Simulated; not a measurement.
# Rh (Fm-3m): Migdal–Eliashberg transition temperature

Wanted: λ, ω_log and Tc of Rh (Fm-3m). The cell shown first is a relaxed one, from steps not shown here.

Calculated with an electronic-structure code; DFT PBE, scalar-relativistic, plane waves, PAW; PAW set soft_1.

## (1) The cell after earlier relaxation steps

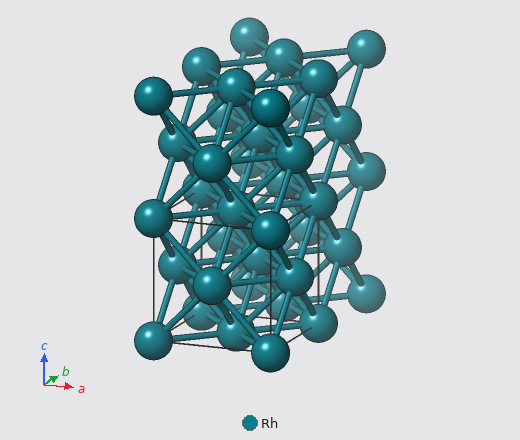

Start, viewed slightly off an axis; rhodium blue. 1×2×2 cells are drawn. This picture shows the conventional cell, with its axes. Some periodic images of atoms are drawn too.

## (2) Electron–phonon run: q 6×6×6, k 18×18×18, scattering 24×24×24

The run that gives the couplings also evaluates McMillan's and Allen and Dynes's formulas and, where asked, the Eliashberg equations, over a range of μ*.

Contents of input.yaml:

```yaml
crystal:
  lattice:
    - [0.0, 1.9152441178, 1.9152441178]
    - [1.9152441178, 0.0, 1.9152441178]
    - [1.9152441178, 1.9152441178, 0.0]
  atoms:
    - { symbol: Rh, position: [0.0, 0.0, 0.0] }
kpoints:
  mp_grid: { grid: [18, 18, 18] }
hamiltonian:
  xc: pbe
  pseudopotentials: { kind: paw, paw: { folder: soft_1 } }
scf:
  occupations: { method: methfessel_paxton, width: 0.2 }
output:
  eigenvalues: true
phonons:
  method: dfpt
  qmesh: [6, 6, 6]
  temperatures: { t_max: 1000, t_step: 50 }
  qpath:
    path:
      - [[0.0, 0.0, 0.0], [0.5, 0.0, 0.5], [0.625, 0.25, 0.625]]
      - [[0.375, 0.375, 0.75], [0.0, 0.0, 0.0], [0.5, 0.5, 0.5], [0.5, 0.25, 0.75], [0.5, 0.0, 0.5]]
    npoints: 6
  electrical_resistivity:
    mesh: [24, 24, 24]
    temperatures: [20.0, 50.0, 80.0, 100.0, 150.0, 200.0, 273.0, 300.0, 400.0, 500.0, 600.0, 800.0]
  superconductivity: { mesh: [24, 24, 24] }
```

On the command line:

```
$ dft run input.yaml --threads 16 --pin off --max-ram 92160MiB --backend cuda --events-out ev --progress --plain --runs-dir out --max-vram 78GiB
```

Numbers of over 12 decimals in the logs are rounded to 6 here.

The log of the run:

```text
Engine: dft, aarch64-unknown-linux-gnu
Pseudopotentials: kind: paw
Pseudopotential: Rh, paw, valence charge 17, recommended cutoff 420 eV (normal), soft_1/Rh.paw
Functional definition: PBE
  parameter kappa = 0.804
  parameter beta = 0.066725
  exchange = pbe_x(kappa = kappa, mu = beta*pi^2/3)
  correlation = pbe_c(beta = beta)
[...]
Crystal: 1 atoms, lattice volume = 14.051 Å³
Basis set: ecut = 420 eV, 283 PW (Γ), exchange–correlation on 40×40×40 points (8 copies of the dense FFT grid, shifted against one another)
Bands: 13, of which v1, the nominal top of the filled ones, is band 9 counted from 1 (8 counted from 0)
Symmetry: 48 space group operations
k-points: 195 of 5832
Non-local potential: Rh, projectors of the file, l = 0: 3, l = 1: 2, l = 2: 2, l = 3: 1
PAW form: soft (Blöchl's): semilocal exchange-correlation on the pseudo side does not see the compensation charge
PAW one-centre angular grid: Rh, 590 points (default); XC on 64 Gauss nodes
Initial density: superposition of atomic densities (chi_scale 0.1, normalization cell)
Initial wavefunctions: pseudopotential atomic-orbital guess
[...]
Functional: x = pbe(κ = 0.804, μ = 0.219515), c = pbe(β = 0.066725)
SCF iter   1: F=—  HF=-6403.414354 eV  |F-HF|=—  |Δ(HF+E_count)|=         —  Δρ=1.10e-1  dr2=1.61e0  ethr=3.10e-3  ⟨swp⟩=4.6  Hψ=13219  notcnv=0
preconditioner: auto → none  [metal: Δε(μ)=0.003 eV  Ē_g=13.517 eV  σ=0.200 eV  W_gap=0.01  n_scr=0 (ndim 8)  ℏωp=29.7 eV  f_vac=0.000  D(μ)=1.20/eV (n_scr^D=14)]
SCF iter   2: F=—  HF=-6402.985881 eV  |F-HF|=—  |Δ(HF+E_count)|=   4.28e-1  S|Δr|=    0.00e0  Δρ=4.38e-2  dr2=1.55e-1  ethr=3.10e-3  ⟨swp⟩=2.1  Hψ=6405  notcnv=0
[...]
SCF iter   8: F=-6402.936483 eV  HF=-6402.936483 eV  |F-HF|=0.00e0  |Δ(HF+E_count)|=  1.46e-11  S|Δr|=    0.00e0  Δρ=3.68e-8  dr2=4.74e-14  ethr=1.00e-12  ⟨swp⟩=5.0  Hψ=9278  notcnv=0
SCF 1 converged in 8 iterations: F = -6402.936483 eV  dr2 = 4.74e-14
  greatest PAW one-centre occupation: 1.000 electrons in one spin orbital (limit 2), on the Rh atom at site 0 (counted from 0), in its partial waves of l = 0
[...]
NSCF: frozen V_eff on 195 k-points, pencils in batches of 32, up to order 52
[...]
NSCF: frozen V_eff on 195 k-points
[...]
DFPT response loops at q = (0, 0, 0) (fractional): preconditioner auto → Kerker (q_TF=auto, 2.816 Å⁻¹) (partly filled bands, converged f_vac=0.000); β = 1.00, the filter's whole step (`scf.mixing.beta` (0.50) is not read by the response loops under this deck's `scf.mixing.preconditioner`; to damp them name `kerker` or `kerker_dos`, under which they read `scf.mixing.beta`, and type it under 1.00, their step now; both keys bind the ground state too); Anderson in place of MSR1; while a model of the screening serves, it and β = 1 on shorter waves in the place of filter and β
[...]
NSCF: frozen V_eff on 195 k-points
[...]
DFPT response loops at q = (0, 0, 0.166667) (fractional): mixed as the last ones told, above
[...]
DFPT response loops at q = (0, 0, 0.333333) (fractional): mixed as the last ones told, above
[...]
DFPT response loops at q = (0, 0, -0.5) (fractional): mixed as the last ones told, above
[...]
DFPT response loops at q = (0, 0.166667, 0.166667) (fractional): mixed as the last ones told, above
[...]
DFPT response loops at q = (0, 0.166667, 0.333333) (fractional): mixed as the last ones told, above
[...]
DFPT response loops at q = (0, 0.166667, -0.5) (fractional): mixed as the last ones told, above
[...]
DFPT response loops at q = (0, 0.166667, -0.333333) (fractional): mixed as the last ones told, above
[...]
DFPT response loops at q = (0, 0.166667, -0.166667) (fractional): mixed as the last ones told, above
[...]
DFPT response loops at q = (0, 0.333333, 0.333333) (fractional): mixed as the last ones told, above
[...]
DFPT response loops at q = (0, 0.333333, -0.5) (fractional): mixed as the last ones told, above
[...]
DFPT response loops at q = (0, 0.333333, -0.333333) (fractional): mixed as the last ones told, above
[...]
DFPT response loops at q = (0, -0.5, -0.5) (fractional): mixed as the last ones told, above
[...]
SCF 2 converged in 8 iterations: F = -6402.936483 eV  dr2 = 3.60e-14
[...]
SCF converged after 8 iterations
[...]
Hall coefficient in a weak field at 50 K (a third of the trace): 5.345e-11 m³/C (as a tensor it moves by 0.5 % between the two finest meshes); by each state's relaxation time: 5.199e-11 m³/C; by a constant relaxation time: 6.553e-11 m³/C
  mean free path at 80 K (of a tensor a third of its trace): 73.1 nm by what each carries, 59.1 by the Fermi surface alone
  Hall coefficient in a weak field at 80 K (a third of the trace): 6.711e-11 m³/C (as a tensor it moves by 2.7 % between the two finest meshes); by each state's relaxation time: 5.196e-11 m³/C; by a constant relaxation time: 6.582e-11 m³/C
  mean free path at 100 K (of a tensor a third of its trace): 40.8 nm by what each carries, 34.2 by the Fermi surface alone
  Hall coefficient in a weak field at 100 K (a third of the trace): 7.101e-11 m³/C (as a tensor it moves by 3.4 % between the two finest meshes); by each state's relaxation time: 5.103e-11 m³/C; by a constant relaxation time: 6.597e-11 m³/C
  mean free path at 150 K (of a tensor a third of its trace): 18.6 nm by what each carries, 16.4 by the Fermi surface alone
  Hall coefficient in a weak field at 150 K (a third of the trace): 7.291e-11 m³/C (as a tensor it moves by 4.0 % between the two finest meshes); by each state's relaxation time: 4.973e-11 m³/C; by a constant relaxation time: 6.623e-11 m³/C
  mean free path at 200 K (of a tensor a third of its trace): 12.3 nm by what each carries, 11.0 by the Fermi surface alone
  Hall coefficient in a weak field at 200 K (a third of the trace): 7.280e-11 m³/C (as a tensor it moves by 4.4 % between the two finest meshes); by each state's relaxation time: 4.941e-11 m³/C; by a constant relaxation time: 6.638e-11 m³/C
  mean free path at 273 K (of a tensor a third of its trace): 8.35 nm by what each carries, 7.52 by the Fermi surface alone
  Hall coefficient in a weak field at 273 K (a third of the trace): 7.257e-11 m³/C (as a tensor it moves by 4.8 % between the two finest meshes); by each state's relaxation time: 4.933e-11 m³/C; by a constant relaxation time: 6.635e-11 m³/C
  mean free path at 300 K (of a tensor a third of its trace): 7.49 nm by what each carries, 6.75 by the Fermi surface alone
  Hall coefficient in a weak field at 300 K (a third of the trace): 7.246e-11 m³/C (as a tensor it moves by 4.9 % between the two finest meshes); by each state's relaxation time: 4.928e-11 m³/C; by a constant relaxation time: 6.625e-11 m³/C
  mean free path at 400 K (of a tensor a third of its trace): 5.45 nm by what each carries, 4.92 by the Fermi surface alone
  Hall coefficient in a weak field at 400 K (a third of the trace): 7.183e-11 m³/C (as a tensor it moves by 5.0 % between the two finest meshes); by each state's relaxation time: 4.891e-11 m³/C; by a constant relaxation time: 6.548e-11 m³/C
  mean free path at 500 K (of a tensor a third of its trace): 4.30 nm by what each carries, 3.88 by the Fermi surface alone
  Hall coefficient in a weak field at 500 K (a third of the trace): 7.087e-11 m³/C (as a tensor it moves by 4.9 % between the two finest meshes); by each state's relaxation time: 4.827e-11 m³/C; by a constant relaxation time: 6.417e-11 m³/C
  mean free path at 600 K (of a tensor a third of its trace): 3.55 nm by what each carries, 3.21 by the Fermi surface alone
  Hall coefficient in a weak field at 600 K (a third of the trace): 6.979e-11 m³/C (as a tensor it moves by 4.6 % between the two finest meshes); by each state's relaxation time: 4.751e-11 m³/C; by a constant relaxation time: 6.255e-11 m³/C
  mean free path at 800 K (of a tensor a third of its trace): 2.64 nm by what each carries, 2.37 by the Fermi surface alone
  Hall coefficient in a weak field at 800 K (a third of the trace): 6.775e-11 m³/C (as a tensor it moves by 4.2 % between the two finest meshes); by each state's relaxation time: 4.610e-11 m³/C; by a constant relaxation time: 5.907e-11 m³/C
  the resistivity times a path that all electrons share, by the Fermi surface of the deck's mesh alone (a third of the trace): 3.409e-16 Ω·m²
  not converged in the mesh (λ_tr; the resistivity at 20 K by 11.48 %; the resistivity at 50 K by 11.57 %; the resistivity at 80 K by 12.09 %; the resistivity at 100 K by 12.55 %; the resistivity at 150 K by 13.09 %; the resistivity at 200 K by 13.18 %; the resistivity at 273 K by 13.08 %; the resistivity at 300 K by 13.02 %; the resistivity at 400 K by 12.76 %; the resistivity at 500 K by 12.48 %; the resistivity at [...]
  vibrations of 216 cells: unjudged by the run; compare a larger repeat
  the changes of the potential over all sites missed a rigid shift's by 0.00 % (the site terms' by 0.02 %)
  at the force constants' own smearing the fine mesh and the k-points of their solves give squared frequencies that differ by 2.0 % of the larger at the most, at (0, 0, -0.5)
--- Superconductivity: potentials and phonons of a 6×6×6 supercell ---
           mesh         λ    ħω_log (meV)  μ* declared at (meV)
       24×24×24    0.3882          20.689               21.410
       12×12×12    0.3865          20.720               21.447
          6×6×6    0.4718          20.961               21.726
  λ by the species' shares of the modes' patterns: Rh 0.3882
  with the Fermi level up to 29.0 meV (the hardest mode) off, states and modes as they are: density of states 0.6499 to 0.6800 /eV of one spin and cell, λ 0.3882 to 0.3904
  transition temperature on the deck's mesh (K), isotropic and anisotropic, restricted to the Fermi surface (FSR) and over the full bandwidth (FBW), and the last with the density of states resolved in a narrower window:
        μ*   McMillan   Allen–Dynes      iso. FSR      iso. FBW    aniso. FSR    aniso. FBW  narrow window
      0.08      1.353         1.373         1.310         1.312         1.425         1.426          1.427
      0.10      0.846         0.857         0.798         0.800         0.894         0.895          0.895
      0.12      0.480         0.486         0.442         0.443         0.516         0.517          0.517
      0.13      0.345         0.349         0.314         0.315         0.377         0.378          0.378
      0.14      0.239         0.242         0.216         0.216         0.268         0.268          0.268
      0.16      0.099         0.100    none_found    none_found         0.121         0.122          0.121
      0.20      0.007         0.007    none_found    none_found    none_found    none_found     none_found
  none_found: no transition down to 0.1 K
  isotope coefficients −∂ln Tc/∂ln M under μ* = 0.13, the force constants as they are, of the isotropic transitions restricted to the Fermi surface and over the full bandwidth: Rh 0.198 and 0.198
  gaps at the Fermi level over the full bandwidth under μ* = 0.1, 0.224 K: 0.052 to 0.250 meV
  gaps at the Fermi level over the full bandwidth under μ* = 0.13, 0.095 K: 0.016 to 0.112 meV
  gaps at the Fermi level over the full bandwidth under μ* = 0.16, 0.030 K: 0.003 to 0.039 meV
  not converged in the mesh (the transition temperature): between neighbouring meshes, the two finest first, λ moves by 0.44 % and 22.07 % and the anisotropic transition temperature over the full bandwidth at μ* = 0.13 by 12.77 % and 276.93 %; converged means that the two finest part by at most 2.00 % and 5.00 %
  vibrations of 216 cells: unjudged by the run; compare a larger repeat
  the changes of the potential over all sites missed a rigid shift's by 0.00 % (the site terms' by 0.02 %)
  at the force constants' own smearing the fine mesh and the k-points of their solves give squared frequencies that differ by 2.0 % of the larger at the most, at (0, 0, -0.5)
```

It took 80 s on 1 × NVIDIA GB200 with 16 threads of Arm Neoverse V2, shared host; peak memory 4.1 GiB; 13 min of CPU time.

This step gave:

| Property | Result |
| --- | --- |
| volume per atom | 14.05 Å³/atom |
| metallic on mesh | yes |
| gap on the k-mesh | 0 eV |
| zero-point energy | 0.03154 eV/cell |
| share of imaginary modes in the plain interpolation between solved wavevectors | 0 |
| highest frequency, solved or plainly interpolated | 235.7 cm⁻¹ |
| Debye temperature (second moment) | 322 K |
| resistivity at 300 K | 5.048 μΩ cm |
| coupling constant λ | 0.3882 |
| density of states at the Fermi level | 0.6622 states/eV a spin and cell |
| log mean phonon energy ħω_log | 20.69 meV |
| transport coupling constant λ_tr | 0.4217, 0.4217, 0.4217 (xx, yy, zz) |
| Drude plasma energy | 9.614, 9.614, 9.614 eV (xx, yy, zz) |
| resistivity times mean free path | 3.409, 3.409, 3.409 × 10⁻¹⁶ Ω m² (xx, yy, zz) |
| second-moment phonon energy ħω₂ | 21.41 meV |
| coupling λ by branch | 0.146, 0.142, 0.101 (branches by rank of frequency) |

An empty cell: under 1 mK by a formula, or no transition down to the floor of the Eliashberg search. Transition temperatures:

```tsv
μ*	McMillan Tc (K)	Allen–Dynes Tc (K)	isotropic Fermi-surface Tc (K)	isotropic full bandwidth Tc (K)	anisotropic Fermi-surface Tc (K)	anisotropic full bandwidth Tc (K)	anisotropic narrow window Tc (K)
0.08	1.35	1.37	1.31	1.31	1.43	1.43	1.43
0.1	0.846	0.857	0.798	0.8	0.894	0.895	0.895
0.12	0.48	0.486	0.442	0.443	0.516	0.517	0.517
0.13	0.345	0.349	0.314	0.315	0.377	0.378	0.378
0.14	0.239	0.242	0.216	0.216	0.268	0.268	0.268
0.16	0.0991	0.1	-	-	0.121	0.122	0.121
0.2	0.00668	0.00675	-	-	-	-	-
```

## (3) Electron–phonon run: q 6×6×6, k 24×24×24, scattering 32×32×32

The next rung changes the k mesh of the density and its response; the scattering mesh, which samples the Fermi surface.

input.yaml: that of step 2 with these lines changed.

```diff
@@ -8,3 +8,3 @@
 kpoints:
-  mp_grid: { grid: [18, 18, 18] }
+  mp_grid: { grid: [24, 24, 24] }
 hamiltonian:
@@ -26,4 +26,4 @@
   electrical_resistivity:
-    mesh: [24, 24, 24]
+    mesh: [32, 32, 32]
     temperatures: [20.0, 50.0, 80.0, 100.0, 150.0, 200.0, 273.0, 300.0, 400.0, 500.0, 600.0, 800.0]
-  superconductivity: { mesh: [24, 24, 24] }
+  superconductivity: { mesh: [32, 32, 32] }
```

The log of the run:

```text
[...]
Crystal: 1 atoms, lattice volume = 14.051 Å³
Basis set: ecut = 420 eV, 283 PW (Γ), exchange–correlation on 40×40×40 points (8 copies of the dense FFT grid, shifted against one another)
Bands: 13, of which v1, the nominal top of the filled ones, is band 9 counted from 1 (8 counted from 0)
Symmetry: 48 space group operations
k-points: 413 of 13824
[...]
SCF iter   1: F=—  HF=-6403.413554 eV  |F-HF|=—  |Δ(HF+E_count)|=         —  Δρ=1.10e-1  dr2=1.61e0  ethr=3.10e-3  ⟨swp⟩=4.5  Hψ=27952  notcnv=0
[...]
SCF iter   2: F=—  HF=-6402.986122 eV  |F-HF|=—  |Δ(HF+E_count)|=   4.27e-1  S|Δr|=    0.00e0  Δρ=4.39e-2  dr2=1.56e-1  ethr=3.10e-3  ⟨swp⟩=2.1  Hψ=13579  notcnv=0
[...]
SCF iter   8: F=-6402.936465 eV  HF=-6402.936465 eV  |F-HF|=9.09e-13  |Δ(HF+E_count)|=  2.73e-12  S|Δr|=    0.00e0  Δρ=3.02e-8  dr2=3.03e-14  ethr=1.00e-12  ⟨swp⟩=4.8  Hψ=18600  notcnv=0
SCF 1 converged in 8 iterations: F = -6402.936465 eV  dr2 = 3.03e-14
[...]
NSCF: frozen V_eff on 413 k-points, pencils in batches of 32, up to order 52
[...]
NSCF: frozen V_eff on 413 k-points
[...]
SCF 2 converged in 8 iterations: F = -6402.936465 eV  dr2 = 3.20e-14
[...]
SCF converged after 8 iterations
[...]
not converged in the mesh (λ; λ_tr; the resistivity at 20 K by 8.47 %; the resistivity at 50 K by 8.58 %; the resistivity at 80 K by 9.54 %; the resistivity at 100 K by 9.99 %; the resistivity at 150 K by 10.46 %; the resistivity at 200 K by 10.61 %; the resistivity at 273 K by 10.69 %; the resistivity at 300 K by 10.69 %; the resistivity at 400 K by 10.68 %; the resistivity at 500 K by 10.60 %; the resistivity at  [...]
  vibrations of 216 cells: unjudged by the run; compare a larger repeat
[...]
--- Superconductivity: potentials and phonons of a 6×6×6 supercell ---
           mesh         λ    ħω_log (meV)  μ* declared at (meV)
       32×32×32    0.3928          20.688               21.411
       16×16×16    0.3872          20.711               21.433
          8×8×8    0.4242          20.604               21.330
  λ by the species' shares of the modes' patterns: Rh 0.3928
[...]
0.08      1.434         1.455         1.388         1.389         1.489         1.489          1.489
      0.10      0.907         0.920         0.856         0.856         0.940         0.940          0.940
      0.12      0.523         0.529         0.482         0.482         0.547         0.547          0.547
      0.13      0.380         0.384         0.346         0.346         0.402         0.402          0.402
      0.14      0.266         0.269         0.240         0.240         0.287         0.287          0.287
      0.16      0.114         0.115         0.101         0.102         0.131         0.131          0.131
      0.20      0.009         0.009    none_found    none_found    none_found    none_found     none_found
  none_found: no transition down to 0.1 K
[...]
converged in the mesh: between neighbouring meshes, the two finest first, λ moves by 1.44 % and 9.58 % and the anisotropic transition temperature over the full bandwidth at μ* = 0.13 by 2.90 % and 100.79 %; converged means that the two finest part by at most 2.00 % and 5.00 %
  vibrations of 216 cells: unjudged by the run; compare a larger repeat
[...]
```

Wall time 2.6 min (1 × NVIDIA GB200 with 16 threads); peak memory 11 GiB.

Numbers from this step:

- highest frequency, solved or plainly interpolated: 234.7 cm⁻¹
- resistivity at 300 K: 4.94 μΩ cm
- coupling constant λ: 0.3928
- density of states at the Fermi level: 0.6684 states/eV a spin and cell
- transport coupling constant λ_tr: 0.4254, 0.4254, 0.4254 (xx, yy, zz)
- Drude plasma energy: 9.734, 9.734, 9.734 eV (xx, yy, zz)
- resistivity times mean free path: 3.342, 3.342, 3.342 × 10⁻¹⁶ Ω m² (xx, yy, zz)
- coupling λ by branch: 0.148, 0.142, 0.103 (branches by rank of frequency)

An empty cell: under 1 mK by a formula, or no transition down to the floor of the Eliashberg search. Transition temperatures:

```tsv
μ*	McMillan Tc (K)	Allen–Dynes Tc (K)	isotropic Fermi-surface Tc (K)	isotropic full bandwidth Tc (K)	anisotropic Fermi-surface Tc (K)	anisotropic full bandwidth Tc (K)	anisotropic narrow window Tc (K)
0.08	1.43	1.45	1.39	1.39	1.49	1.49	1.49
0.1	0.907	0.92	0.856	0.856	0.94	0.94	0.94
0.12	0.523	0.529	0.482	0.482	0.547	0.547	0.547
0.13	0.38	0.384	0.346	0.346	0.402	0.402	0.402
0.14	0.266	0.269	0.24	0.24	0.287	0.287	0.287
0.16	0.114	0.115	0.101	0.102	0.131	0.131	0.131
0.2	0.00862	0.0087	-	-	-	-	-
```

For the coupling constant λ, step 2 gave 0.388; this run, with k-mesh 24×24×24 and scattering mesh 32×32×32, gives 0.393.

(Continued in part 2 of 2.)

[Logs are printed without paths, hosts, clocks, repeated set-up lines and the standing remarks that a program may print on its own settings, such as how far it seeks lower states.]

[Hosts, paths, dates, database ids (printed as entryN), source tags and the programs' standing remarks are cut or masked in the printed files.]
